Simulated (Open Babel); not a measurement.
## Conformers calculation, with input and output: C3H12SSi2

The run: conformers calculation of C3H12SSi2, SMILES CCC[SiH2]S[SiH3]. Method and program: MMFF94 (Open Babel 3.2.1).

The geometry comes from this level: GFN2-xTB.

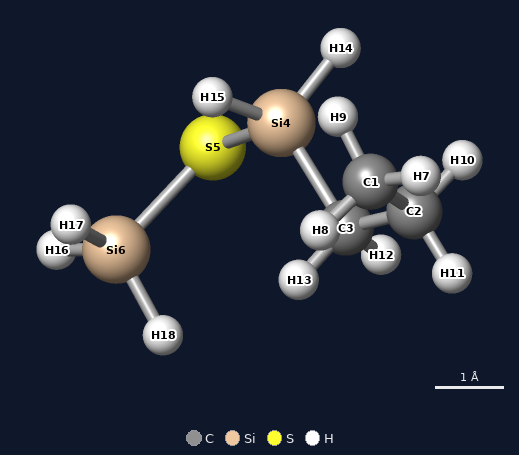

*The structure (ball-and-stick view, seen at a tilt; atoms are numbered from 1 in the order of the input).*

Bond lengths as drawn: C–C 1.52 to 1.53 Å, C–H 1.09 Å, C–Si 1.90 Å, H–Si 1.45 to 1.46 Å and S–Si 2.14 to 2.16 Å.

## The input (input.sdf)
```

     RDKit          3D

 18 17  0  0  0  0  0  0  0  0999 V2000
    1.4623   -1.8145   -1.0809 C   0  0  0  0  0  0  0  0  0  0  0  0
    1.4279   -0.3405   -1.4566 C   0  0  0  0  0  0  0  0  0  0  0  0
    0.3042    0.4180   -0.7533 C   0  0  0  0  0  0  0  0  0  0  0  0
    0.4769    0.4814    1.1367 Si  0  0  0  0  0  4  0  0  0  0  0  0
   -0.8643    1.9639    1.9481 S   0  0  0  0  0  0  0  0  0  0  0  0
   -2.8154    1.2082    1.4972 Si  0  0  0  0  0  4  0  0  0  0  0  0
    2.2216   -2.3365   -1.6590 H   0  0  0  0  0  0  0  0  0  0  0  0
    0.5000   -2.2809   -1.2807 H   0  0  0  0  0  0  0  0  0  0  0  0
    1.6910   -1.9365   -0.0252 H   0  0  0  0  0  0  0  0  0  0  0  0
    2.3863    0.1180   -1.2060 H   0  0  0  0  0  0  0  0  0  0  0  0
    1.2953   -0.2539   -2.5387 H   0  0  0  0  0  0  0  0  0  0  0  0
    0.2786    1.4408   -1.1383 H   0  0  0  0  0  0  0  0  0  0  0  0
   -0.6528   -0.0365   -1.0244 H   0  0  0  0  0  0  0  0  0  0  0  0
    1.7816    0.9678    1.5644 H   0  0  0  0  0  0  0  0  0  0  0  0
    0.1327   -0.7885    1.7764 H   0  0  0  0  0  0  0  0  0  0  0  0
   -3.6952    2.0194    2.3176 H   0  0  0  0  0  0  0  0  0  0  0  0
   -2.8568   -0.2057    1.8520 H   0  0  0  0  0  0  0  0  0  0  0  0
   -3.0738    1.3760    0.0708 H   0  0  0  0  0  0  0  0  0  0  0  0
  2  1  1  0
  3  2  1  0
  4  3  1  0
  5  4  1  0
  6  5  1  0
  7  1  1  0
  8  1  1  0
  9  1  1  0
 10  2  1  0
 11  2  1  0
 12  3  1  0
 13  3  1  0
 14  4  1  0
 15  4  1  0
 16  6  1  0
 17  6  1  0
 18  6  1  0
M  END
$$$$
```

Launched with:
```bash
obabel input.sdf -O out.xyz --confab --conf 10000 --ecutoff 5 --rcutoff 0.5 --verbose
```

## Log
```
**Starting Confab 1.1.0
**To support, cite Journal of Cheminformatics, 2011, 3, 8.
..Input format = sdf
..Output format = xyz
..RMSD cutoff = 0.5
..Energy cutoff = 5
..Conformer cutoff = 10000
..Write input conformation? False
..Verbose? True

**Molecule 1
..title =
..number of rotatable bonds = 3
....rotor 1 from 4 to 3 has 3 values
....rotor 2 from 3 to 2 has 3 values
....rotor 3 from 5 to 4 has 3 values
..tot conformations = 27
..tot confs tested = 27
..below energy threshold = 17
....tree size = 24 confs = 17
....new tree size = 26 confs = 17
..generated 17 conformers

0 molecules converted
```

## Key numbers

- outcome: converged
- hardware: 1 thread of Intel Xeon (Sapphire Rapids), 192 GiB of memory available, shared host
- peak memory: 0.071 GiB

The Open Babel run behind this (18 atoms in its input) took 0.04 s of wall time on one thread of Intel Xeon Platinum 8488C (Sapphire Rapids). The machine was shared, so the time is rough.
